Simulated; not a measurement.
# Single-point calculation, with input and output: Al$_{3}$InAs$_{4}$

Al$_{3}$InAs$_{4}$ (8 atoms in the cell), computed with DFT, PBE, plane waves, PAW, no spin polarisation.

The structure was made by a generator, so it may or may not be a known phase. Some settings of this run were made unusual or wrong on purpose. Figures and captions count atoms from 1; the log counts them from 0 in places.

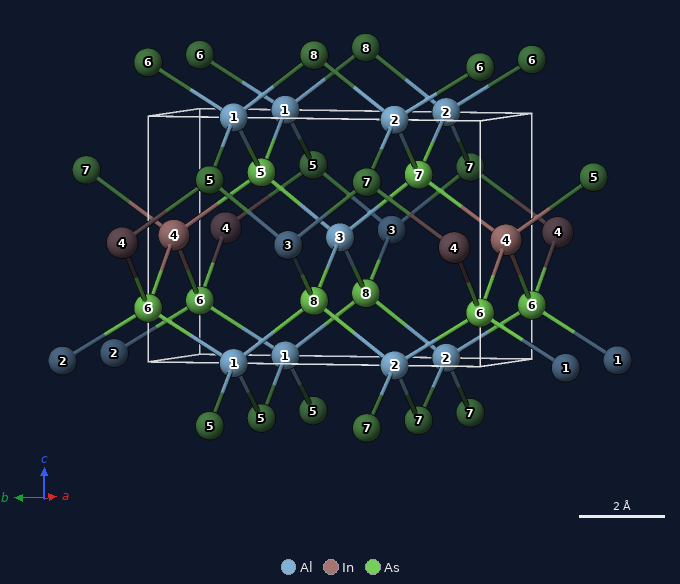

**Figure 1.** The input geometry (ball-and-stick view of the cell of the calculation, seen at an oblique angle; neighbours outside the cell are drawn fainter; atoms are numbered from 1 in the order of the input).

**The input**
```yaml
crystal:
  lattice:
    - [4.1236131807, 0.0, 0.0]
    - [0.0, 8.2545525859, 0.0]
    - [0.0, 0.0, 5.8373505329]
  atoms:
    - { symbol: Al, position: [0.0, 0.7421838273, 8.71787e-05] }
    - { symbol: Al, position: [0.0, 0.2578161727, 8.71787e-05] }
    - { symbol: Al, position: [0.5, 0.5, 0.501010399] }
    - { symbol: In, position: [0.5, 0.0, 0.5002325342] }
    - { symbol: As, position: [0.5, 0.7364501205, 0.7607783159] }
    - { symbol: As, position: [0.0, 0.0, 0.2190109864] }
    - { symbol: As, position: [0.5, 0.2635498795, 0.7607783159] }
    - { symbol: As, position: [0.0, 0.5, 0.2580150912] }
basis:
  ecutwfc: "120 eV"
kpoints:
  mp_grid: { grid: [8, 4, 6] }
hamiltonian:
  xc: pbe
scf:
  occupations: { method: gaussian, width: 0.02 }
  max_iter: 100
output:
  forces: true
  eigenvalues: true
  stress: true
```

Machine: 1 thread of Intel Xeon @ 2.50GHz (Skylake/Cascade Lake), 128 GiB of memory available, shared host.

Command:
```bash
dft run input.yaml --threads 1 --pin off --max-ram 2560MiB --backend cpu --events-out ev --progress --plain --runs-dir out
```

**Output**
```
Warning: basis.ecutwfc = 120 eV is below the records' recommended 420 eV, and the density's cutoff is lower with it unless basis.ecutrho_ratio is high enough to keep the records' density cutoff: compare with a run at a higher cutoff
Engine: dft, x86_64-unknown-linux-gnu
Pseudopotentials: kind: paw
Pseudopotential: Al, paw, valence charge 3, recommended cutoff 420 eV (normal), Al.paw
Pseudopotential: In, paw, valence charge 13, recommended cutoff 420 eV (normal), In.paw
Pseudopotential: As, paw, valence charge 15, recommended cutoff 420 eV (normal), As.paw
Functional definition: PBE
  parameter kappa = 0.804
  parameter beta = 0.06672455060314922
  exchange = pbe_x(kappa = kappa, mu = beta*pi^2/3)
  correlation = pbe_c(beta = beta)
Crystal: 8 atoms, lattice volume = 198.695 Å³
Basis set: ecut = 120 eV, 607 PW (Γ), exchange–correlation on 30×60×48 points (8 copies of the dense FFT grid, shifted against one another)
Bands: 50, of which v1, the nominal top of the filled ones, is band 41 counted from 1 (40 counted from 0)
Symmetry: 4 space group operations
Space group: Pmm2 (ITA 25), of the structure as read, at distance tolerance 5.8e-5 Å
k-points: 60 of 192 (time reversal used)
Non-local potential: Al, projectors of the file, l = 0: 2, l = 1: 2, l = 2: 1
Non-local potential: In, projectors of the file, l = 0: 2, l = 1: 2, l = 2: 2, l = 3: 2
Non-local potential: As, projectors of the file, l = 0: 2, l = 1: 2, l = 2: 3, l = 3: 1
PAW form: soft (Blöchl's): semilocal exchange-correlation on the pseudo side does not see the compensation charge
PAW one-centre angular grid: Al, 110 points (default); XC on 64 Gauss nodes
PAW one-centre angular grid: In, 590 points (default); XC on 64 Gauss nodes
PAW one-centre angular grid: As, 590 points (default); XC on 64 Gauss nodes
Initial density: superposition of atomic densities (neutral atoms: chi_scale 0, normalization atom), corrected by the library's trained network
Initial wavefunctions: pseudopotential atomic-orbital guess
Functional: x = pbe(κ = 0.804, μ = 0.2195149727645171), c = pbe(β = 0.06672455060314922)
SCF iter   1: F=—  HF=-26364.207294 eV  |F-HF|=—  |Δ(HF+E_count)|=         —  Δρ=2.86e-1  dr2=1.11e2  ethr=1.77e-3  ⟨swp⟩=6.7  Hψ=11157  notcnv=0  defer=1
preconditioner: auto → Resta (q_TF=auto, 2.354 Å⁻¹)  ε∞=5.0  [insulator: Δε(μ)=0.241 eV  Ē_g=8.487 eV  σ=0.020 eV  W_gap=1.00  n_scr=44 (ndim 8)  ℏωp=17.1 eV  f_vac=0.076  D(μ)=0.00/eV (n_scr^D=0)  ε∞_Penn≈5.0  vacuum switching on, ρ_ref=5.2e-3 e/Å³]
SCF iter   2: F=—  HF=-26266.463796 eV  |F-HF|=—  |Δ(HF+E_count)|=    9.77e1  Δρ=1.33e-1  dr2=1.94e1  ethr=1.77e-3  ⟨swp⟩=4.0  Hψ=9375  notcnv=0  defer=203
SCF iter   3: F=—  HF=-26246.936064 eV  |F-HF|=—  |Δ(HF+E_count)|=    1.95e1  Δρ=2.19e-2  dr2=5.87e-1  ethr=1.77e-3  ⟨swp⟩=4.0  Hψ=7803  notcnv=0  defer=178
automatic band count: iteration 3 solves 49 bands in place of 50: the levels show a gap, and the empty bands left out lie too high to hold charge; the band table lists the bands solved (type scf.n_extra_bands for more)
SCF iter   4: F=—  HF=-26246.678533 eV  |F-HF|=—  |Δ(HF+E_count)|=   2.58e-1  Δρ=2.13e-3  dr2=1.21e-2  ethr=7.16e-4  ⟨swp⟩=2.0  Hψ=4907  notcnv=0  defer=133
automatic band count: iteration 4 solves 48 bands in place of 49: the levels show a gap, and the empty bands left out lie too high to hold charge; the band table lists the bands solved (type scf.n_extra_bands for more)
SCF iter   5: F=—  HF=-26246.677377 eV  |F-HF|=—  |Δ(HF+E_count)|=   1.16e-3  Δρ=6.78e-4  dr2=1.40e-3  ethr=1.48e-5  ⟨swp⟩=2.0  Hψ=4212  notcnv=0  defer=75
automatic band count: iteration 5 solves 47 bands in place of 48: the levels show a gap, and the empty bands left out lie too high to hold charge; the band table lists the bands solved (type scf.n_extra_bands for more)
SCF iter   6: F=—  HF=-26246.677358 eV  |F-HF|=—  |Δ(HF+E_count)|=   1.84e-5  Δρ=2.15e-4  dr2=2.07e-4  ethr=1.70e-6  ⟨swp⟩=2.0  Hψ=3706  notcnv=0  defer=75
SCF iter   7: F=—  HF=-26246.677333 eV  |F-HF|=—  |Δ(HF+E_count)|=   2.57e-5  Δρ=7.71e-5  dr2=2.79e-5  ethr=2.52e-7  ⟨swp⟩=2.0  Hψ=3641  notcnv=0  defer=75
SCF iter   8: F=—  HF=-26246.664024 eV  |F-HF|=—  |Δ(HF+E_count)|=   1.33e-2  Δρ=3.52e-5  dr2=3.84e-6  ethr=3.40e-8  ⟨swp⟩=2.5  Hψ=5451  notcnv=0  defer=75
SCF iter   9: F=—  HF=-26246.664025 eV  |F-HF|=—  |Δ(HF+E_count)|=   8.07e-7  Δρ=1.12e-5  dr2=4.54e-7  ethr=4.68e-9  ⟨swp⟩=2.0  Hψ=3484  notcnv=0  defer=75
SCF iter  10: F=-26246.664026 eV  HF=-26246.664026 eV  |F-HF|=2.06e-9  |Δ(HF+E_count)|=   2.87e-7  Δρ=3.81e-6  dr2=4.93e-8  ethr=1.22e-10  ⟨swp⟩=9.4  Hψ=10194  notcnv=0
SCF 1 converged in 10 iterations: F = -26246.664026 eV  dr2 = 4.93e-8
  greatest PAW one-centre occupation: 1.592 electrons in one spin orbital (limit 2), on the In atom at site 3 (counted from 0), in its partial waves of l = 2
```

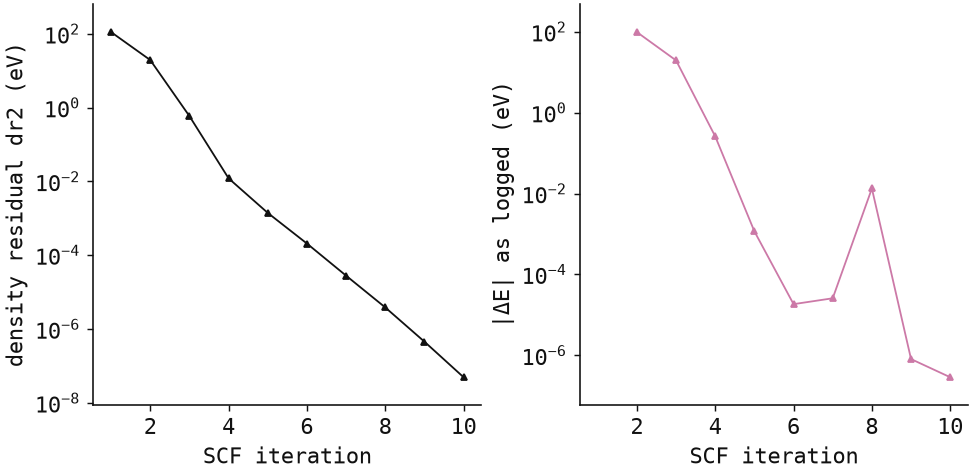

**Figure 2.** Convergence of the self-consistent field: density residual dr2 and size of the energy change against the SCF iteration. The residual falls at every step.

```
SCF converged after 10 iterations
Free energy (F): -26246.664026 eV
Harris-Foulkes:  -26246.664026 eV  (|F-HF|=2.06e-9)
Internal energy: -26246.663903 eV  (E = F + TS)
E sigma→0 (E₀):  -26246.663964 eV
Entropy (-TS):   -0.000123 eV (-0.015 meV/atom)
Fermi energy:    5.724690 eV
--- Per-component energies (eV) ---
  E_band       = -1732.628474
  E_kinetic    = 1139.705802
  E_local      = -9529.399561  (includes V_loc(G=0)·N_el)
  E_nonlocal   = -1995.555591
  E_hartree    = 4754.142382
  E_xc         = -762.833266
  E_vxc        = -641.684865  (∫ρ·V_xc dr)
  E_paw        = -13145.076159  (= ΣΔE_a)
  E_vpaw       = -214.162715  (= ΣTr[D̂ρ^β])
  E_aug_tail   = 0.184208  (compensation charges beyond the density's cutoff)
  E_ewald      = -6707.831718
  E_smearing   = -0.000123  (= −TS)
  E_closure    = -0.000000  (closes the sum)
  Σ components = -26246.664026   (vs F -26246.664026, Δ=0.00e0)
--- Forces (eV/Å), atoms counted from 1 ---
  atom   1  Al     0.00000000     0.01930798    -0.01177703
  atom   2  Al     0.00000000    -0.01930798    -0.01177703
  atom   3  Al     0.00000000     0.00000000    -0.09061079
  atom   4  In     0.00000000     0.00000000    -1.48645070
  atom   5  As     0.00000000     3.05858680    -2.23308314
  atom   6  As     0.00000000     0.00000000     5.32512067
  atom   7  As     0.00000000    -3.05858680    -2.23308314
  atom   8  As     0.00000000     0.00000000     0.74163645
  max |Σ_I F_I| component: 2.47e-5 eV/Å
--- Stress (GPa, compression-positive) ---
      -13.463381       0.000000       0.000000
        0.000000     -11.379011       0.000000
        0.000000       0.000000      -6.763105
  P = ⅓ Tr σ = -10.5352 GPa (-105.352 kbar)
--- Band table (eV; the first three rows and the last of 60) ---
  k-point 0: bands = ["-43.8737", "-43.5687", "-43.1823", "-43.1205", "-42.9683", "-42.5322", "-42.5172", "-42.3269", "-42.0440", "-41.9784", "-41.5879", "-41.5638", "-41.5071", "-41.3834", "-41.1365", "-41.0489", "-41.0456", "-40.8351", "-40.7641", "-40.4815", "-11.8469", "-10.8296", "-10.1086", "-9.8751", "-9.5684", "-6.6678", "-5.6002", "-5.4136", "-5.0428", "-1.5291", "1.0294", "1.4585", "3.2498", "3.4557", "3.8599", "3.9362", "4.7724", "5.0182", "5.4266", "5.5155", "5.6233", "5.6934", "7.8103", "8.2640", "9.2501", "9.2729", "10.9315"]
  k-point 1: bands = ["-42.5625", "-42.4790", "-42.4656", "-42.2323", "-42.2074", "-42.1534", "-42.0760", "-41.7903", "-41.7026", "-41.6415", "-41.5656", "-41.3824", "-41.0308", "-41.0033", "-40.9802", "-40.5754", "-40.5734", "-40.2187", "-39.8999", "-39.4870", "-9.8264", "-9.7231", "-9.1487", "-9.0292", "-8.0479", "-6.5879", "-5.5849", "-5.3309", "-5.1723", "-1.4876", "1.0963", "1.2608", "3.4740", "3.7692", "3.9567", "4.0882", "4.4897", "4.7855", "5.0181", "5.4998", "5.6044", "6.3897", "7.9267", "8.4011", "8.9703", "9.1207", "10.6828"]
  k-point 2: bands = ["-42.8560", "-42.8084", "-42.7975", "-42.5242", "-42.4708", "-42.3823", "-42.2580", "-42.1378", "-42.1314", "-42.0032", "-41.9831", "-41.9527", "-41.9149", "-41.8424", "-41.6621", "-41.6232", "-41.0414", "-41.0308", "-41.0119", "-40.5888", "-10.9467", "-10.5968", "-10.2040", "-10.0672", "-9.5612", "-6.3752", "-5.6475", "-5.4692", "-5.3905", "-1.4626", "0.9233", "1.3736", "3.1498", "4.1535", "4.1663", "4.4837", "4.5852", "4.7905", "4.8752", "5.0852", "5.3864", "6.4060", "8.2657", "8.3422", "8.7501", "9.1170", "9.9107"]
  k-point 59: bands = ["-42.7878", "-42.5568", "-42.4621", "-42.4559", "-42.1429", "-42.1042", "-41.9960", "-41.9122", "-41.8474", "-41.7941", "-41.5161", "-41.3321", "-41.2908", "-41.1812", "-41.0168", "-40.9534", "-40.9007", "-40.8800", "-40.6347", "-40.5146", "-10.4788", "-10.1863", "-9.0363", "-8.9216", "-8.6327", "-5.3767", "-5.2696", "-5.2440", "-5.1043", "-2.0280", "0.7897", "0.9089", "1.1017", "3.2326", "3.4122", "3.4323", "3.5307", "4.4360", "4.4789", "4.5006", "4.5596", "7.3869", "9.4387", "9.4552", "9.6313", "10.6586", "10.6958"]
```

**What the run reported**

| quantity | value |
| --- | --- |
| outcome | converged |
| space group (tolerance 0.01 Å) | Pmm2 (25) |
| electrons treated | 82 |
| free energy | −26246.6640 eV |
| Fermi energy | 5.725 eV |
| gap on the k-point mesh | none (metallic) |
| pressure | −10.54 GPa |
| largest force (length of the vector) | 5.325 eV/Å |
| wall time | 12 s |
| peak memory | 0.41 GiB |

**What went wrong**

This input holds a deliberate fault: a cutoff far too low (`basis.ecutwfc`). The plane-wave basis is far from complete, so energies, forces and above all the stress are wrong. The program still converged, but the numbers can't be taken as results for the intended system. Warnings of the run: the cutoff is below the recommended one.
